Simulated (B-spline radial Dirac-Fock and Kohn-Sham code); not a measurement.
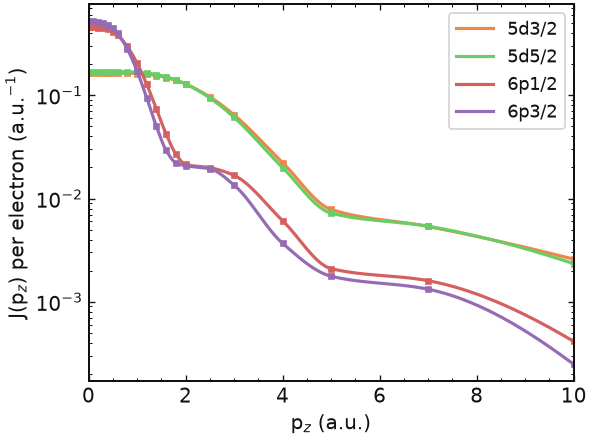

Figure. Compton profiles of the subshells 5d3/2, 5d5/2, 6p1/2 and 6p3/2, per electron. The figure is for neutral Ra, configuration [Rn] 7s2. The calculation used the impulse approximation on Dirac–Fock orbitals (average of configuration) (a radial B-spline solver).

5d3/2: J(0) = 0.165, half width 2.7 a.u., ⟨p⟩ = 4.41 a.u.; 5d5/2: J(0) = 0.170, half width 2.6 a.u., ⟨p⟩ = 4.26 a.u.; 6p1/2: J(0) = 0.456, half width 0.95 a.u., ⟨p⟩ = 1.85 a.u.; 6p3/2: J(0) = 0.520, half width 0.84 a.u., ⟨p⟩ = 1.60 a.u. Of these the tallest at pz = 0 is 6p3/2.
